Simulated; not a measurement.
## Single-point calculation of TiP

- system: TiP (P6/mmm, 2 atoms in the cell)
- method: DFT, PBE, plane waves, PAW, no spin polarisation

The structure was made by a generator, so it may or may not be a known phase. Figures and captions count atoms from 1; the log counts them from 0 in places.

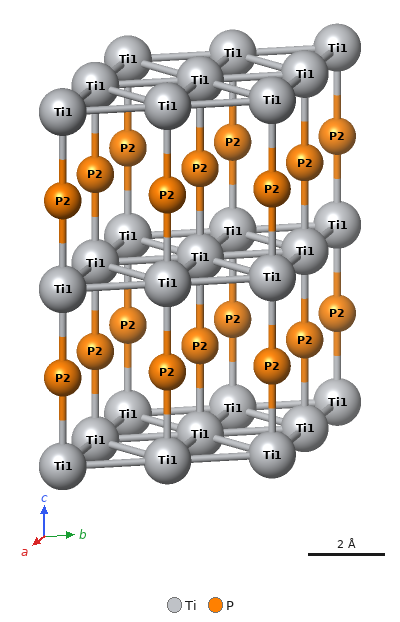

Figure 1. The structure as given in the input (ball-and-stick view of the cell of the calculation, repeated 2 × 2 × 2, seen slightly off an axis; atoms are numbered from 1 in the order of the input). Near neighbours in the crystal (not all of them lie inside the picture): Ti has 2 P at 2.44 Å and 6 Ti at 2.85 Å; P has 2 Ti at 2.44 Å.

**Input**
```yaml
crystal:
  lattice:
    - [2.847909041, 0.0, 0.0]
    - [-1.4239545205, 2.4663615772, 0.0]
    - [0.0, 0.0, 4.8756163781]
  atoms:
    - { symbol: Ti, position: [0.0, 0.0, 0.0] }
    - { symbol: P, position: [0.0, 0.0, 0.5] }
kpoints:
  mp_grid: { grid: [24, 24, 12] }
hamiltonian:
  xc: pbe
scf:
  occupations: { method: gaussian, width: 0.1 }
output:
  forces: true
  eigenvalues: true
  stress: true
accuracy: medium
```

Machine: 1 thread of Arm Neoverse V2, 24 GiB of memory available, shared host.

Command:
```bash
dft run input.yaml --threads 1 --pin off --max-ram 2560MiB --backend cpu --events-out ev --progress --plain --runs-dir out
```

**What the program printed**
```
Engine: dft, aarch64-unknown-linux-gnu
Pseudopotentials: kind: paw
Pseudopotential: Ti, paw, valence charge 12, recommended cutoff 420 eV (normal), Ti.paw
Pseudopotential: P, paw, valence charge 5, recommended cutoff 420 eV (normal), P.paw
Functional definition: PBE
  parameter kappa = 0.804
  parameter beta = 0.06672455060314922
  exchange = pbe_x(kappa = kappa, mu = beta*pi^2/3)
  correlation = pbe_c(beta = beta)
Crystal: 2 atoms, lattice volume = 34.246 Å³
Basis set: ecut = 420 eV, 665 PW (Γ), exchange–correlation on 40×40×72 points (8 copies of the dense FFT grid, shifted against one another)
Bands: 13, of which v1, the nominal top of the filled ones, is band 9 counted from 1 (8 counted from 0)
Symmetry: 24 space group operations
Space group: P6/mmm (ITA 191), of the structure as read, at distance tolerance 3.2e-5 Å
k-points: 427 of 6912
Non-local potential: Ti, projectors of the file, l = 0: 3, l = 1: 2, l = 2: 3, l = 3: 1
Non-local potential: P, projectors of the file, l = 0: 2, l = 1: 2, l = 2: 2
PAW form: soft (Blöchl's): semilocal exchange-correlation on the pseudo side does not see the compensation charge
PAW one-centre angular grid: Ti, 590 points (default); XC on 64 Gauss nodes
PAW one-centre angular grid: P, 110 points (default); XC on 64 Gauss nodes
Initial density: superposition of atomic densities (neutral atoms: chi_scale 0, normalization atom), corrected by the library's trained network
Initial wavefunctions: pseudopotential atomic-orbital guess
Functional: x = pbe(κ = 0.804, μ = 0.2195149727645171), c = pbe(β = 0.06672455060314922)
SCF iter   1: F=—  HF=-3254.776269 eV  |F-HF|=—  |Δ(HF+E_count)|=         —  Δρ=5.21e-3  dr2=1.00e-2  ethr=1.77e-3  ⟨swp⟩=5.7  Hψ=31861  notcnv=0
preconditioner: auto → none  [metal: Δε(μ)=0.001 eV  Ē_g=6.107 eV  σ=0.100 eV  W_gap=0.00  n_scr=2 (ndim 8)  ℏωp=19.0 eV  f_vac=0.000  D(μ)=2.53/eV (n_scr^D=34)  sad-step TF]
SCF iter   2: F=—  HF=-3254.773868 eV  |F-HF|=—  |Δ(HF+E_count)|=   2.40e-3  Δρ=2.78e-3  dr2=2.90e-3  ethr=5.88e-5  ⟨swp⟩=1.5  Hψ=9427  notcnv=0  defer=1
SCF iter   3: F=—  HF=-3254.773118 eV  |F-HF|=—  |Δ(HF+E_count)|=   7.51e-4  Δρ=2.75e-4  dr2=2.73e-5  ethr=1.70e-5  ⟨swp⟩=2.2  Hψ=7239  notcnv=0  defer=1
SCF iter   4: F=—  HF=-3254.773103 eV  |F-HF|=—  |Δ(HF+E_count)|=   1.48e-5  Δρ=5.44e-5  dr2=7.23e-7  ethr=1.61e-7  ⟨swp⟩=2.3  Hψ=8261  notcnv=0  defer=1
iter 5 did not close the SCF: its close was put off for the readings that it lacked (scf_convergence_deferred on its scf_iter line)
SCF iter   5: F=-3254.773103 eV  HF=-3254.773103 eV  |F-HF|=4.40e-8  |Δ(HF+E_count)|=   2.68e-7  Δρ=1.49e-5  dr2=8.74e-8  ethr=4.25e-9  ⟨swp⟩=2.6  Hψ=8972  notcnv=0  defer=1
SCF iter   6: F=-3254.773103 eV  HF=-3254.773103 eV  |F-HF|=4.57e-9  |Δ(HF+E_count)|=   6.99e-9  Δρ=4.10e-6  dr2=6.93e-9  ethr=5.14e-10  ⟨swp⟩=4.4  Hψ=27008  notcnv=0
SCF 1 converged in 6 iterations: F = -3254.773103 eV  dr2 = 6.93e-9
  greatest PAW one-centre occupation: 0.999 electrons in one spin orbital (limit 2), on the Ti atom at site 0 (counted from 0), in its partial waves of l = 0
```

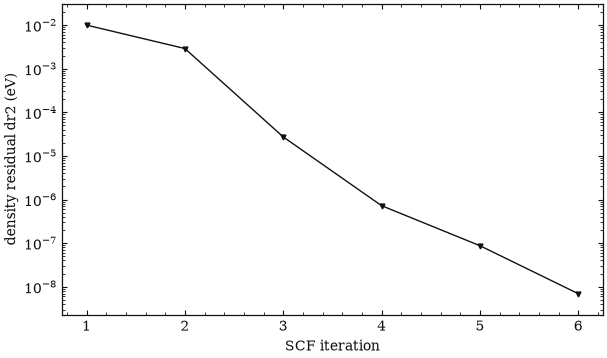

Figure 2. Convergence of the self-consistent field: density residual dr2 against the SCF iteration. The residual falls at every step.

```
SCF converged after 6 iterations
Free energy (F): -3254.773103 eV
Harris-Foulkes:  -3254.773103 eV  (|F-HF|=4.57e-9)
Internal energy: -3254.760472 eV  (E = F + TS)
E sigma→0 (E₀):  -3254.766788 eV
Entropy (-TS):   -0.012632 eV (-6.316 meV/atom)
Fermi energy:    11.165352 eV
--- Per-component energies (eV) ---
  E_band       = -158.705800
  E_kinetic    = 342.418448
  E_local      = -1101.084117  (includes V_loc(G=0)·N_el)
  E_nonlocal   = 42.878278
  E_hartree    = 459.226200
  E_xc         = -158.369600
  E_vxc        = -182.025122  (∫ρ·V_xc dr)
  E_paw        = -1617.485904  (= ΣΔE_a)
  E_vpaw       = -179.345291  (= ΣTr[D̂ρ^β])
  E_aug_tail   = 0.000132  (compensation charges beyond the density's cutoff)
  E_ewald      = -1222.343909
  E_smearing   = -0.012632  (= −TS)
  E_closure    = 0.000000  (closes the sum)
  Σ components = -3254.773103   (vs F -3254.773103, Δ=0.00e0)
--- Forces (eV/Å), atoms counted from 1 ---
  atom   1  Ti    -0.00000000     0.00000000     0.00000000
  atom   2  P     -0.00000000     0.00000000     0.00000000
  max |Σ_I F_I| component: 3.08e-32 eV/Å
--- Stress (GPa, compression-positive) ---
       -0.009259       0.000000       0.000000
        0.000000      -0.009259       0.000000
        0.000000       0.000000      -0.017991
  P = ⅓ Tr σ = -0.0122 GPa (-0.122 kbar)
--- Band table (eV; the first three rows and the last of 427) ---
  k-point 0: bands = ["-45.5661", "-21.8782", "-21.5050", "-21.5050", "-2.1213", "6.7824", "7.9644", "12.1543", "12.1543", "12.7529", "13.6863", "13.6863", "16.2286"]
  k-point 1: bands = ["-45.5661", "-21.8786", "-21.5051", "-21.5051", "-2.0986", "6.5262", "8.1333", "12.1553", "12.1553", "12.9294", "13.6575", "13.6575", "16.2832"]
  k-point 2: bands = ["-45.5661", "-21.8797", "-21.5050", "-21.5050", "-2.0351", "6.0196", "8.4050", "12.1579", "12.1579", "13.4311", "13.5836", "13.5836", "16.4293"]
  k-point 426: bands = ["-45.4487", "-21.9338", "-21.9338", "-21.7712", "3.2949", "6.9150", "6.9150", "8.5949", "10.8831", "10.8831", "12.8473", "12.8473", "16.1605"]
```

**Results in brief**

| quantity | value |
| --- | --- |
| outcome | converged |
| space group (tolerance 0.01 Å) | P6/mmm (191) |
| electrons treated | 17 |
| free energy | −3254.7731 eV |
| Fermi energy | 11.165 eV |
| gap on the k-point mesh | none (metallic) |
| pressure | −0.01 GPa |
| largest force (length of the vector) | under 0.001 eV/Å |
| wall time | 8.8 s |
| peak memory | 0.44 GiB |

Settings chosen away from the usual ones: accuracy set to medium; basis.ecutwfc removed.
